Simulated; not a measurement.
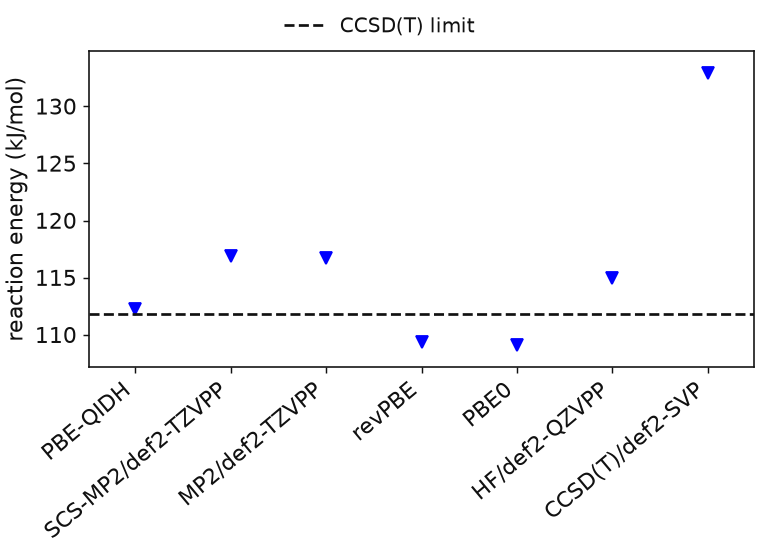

Electronic reaction energy of CH₅B₂F (BB(C)F) + H₂ ([H][H]) → CH₆B₂ (BBC) + HF (F) (SMILES in brackets) at several levels (functionals in def2-TZVPP unless a basis is named), isolated molecules at PBE0-D4 triple-zeta geometries, minima by their frequencies, no zero-point or thermal terms. The line is frozen-core CCSD(T) at the basis limit (MP2 extrapolated from triple and quadruple zeta, plus CCSD(T) less MP2 in a smaller set). PBE-QIDH holds a correlation term that converges slowly with the basis, so part of the distance to the limit is basis error. No dispersion term is added to PBE-QIDH. The distance of SCS-MP2/def2-TZVPP, MP2/def2-TZVPP and CCSD(T)/def2-SVP to the limit includes basis error.

**Which level comes closest to the line (CCSD(T) limit), and which misses most?**

Closest PBE-QIDH (112.3 kJ/mol), against 111.8 kJ/mol; farthest CCSD(T)/def2-SVP (132.9 kJ/mol).

**What do zero-point energy and temperature add?**

Zero-point change 11.5 kJ/mol; at 298.15 K and 1 bar the CCSD(T) limit plus thermal terms gives an enthalpy of reaction of 121.8 and a free energy of 116.4 kJ/mol (harmonic PBE0-D4 modes, ideal gas).
